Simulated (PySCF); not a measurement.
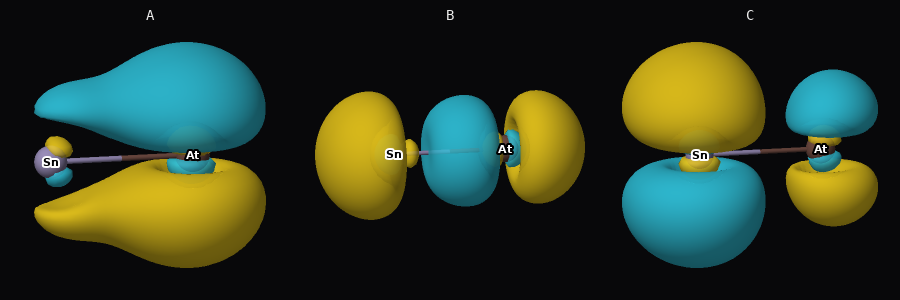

The picture shows: SnAt (charge +1). Three frontier orbitals, each drawn at the value that holds 80 % of its norm (yellow and cyan are the two phases), in no order; of a degenerate pair one member is drawn.

Core potentials replace the inner electrons of Sn and At.

Computed with PySCF 2.14.0, PBE0/def2-SVP, non-relativistic Hamiltonian with scalar-relativistic core potentials where named, at a bond length of 2.702 Å.

Label each orbital by symmetry, say whether it is occupied, and order them by energy.

Answer. Orbital B: σ, occupied, −13.47 eV; shared between the atoms (Sn 45 %, At 55 %).
Orbital A: π, occupied, −12.93 eV; mainly on At (85 %).
Orbital C: π, empty, −8.59 eV; mainly on Sn (85 %).
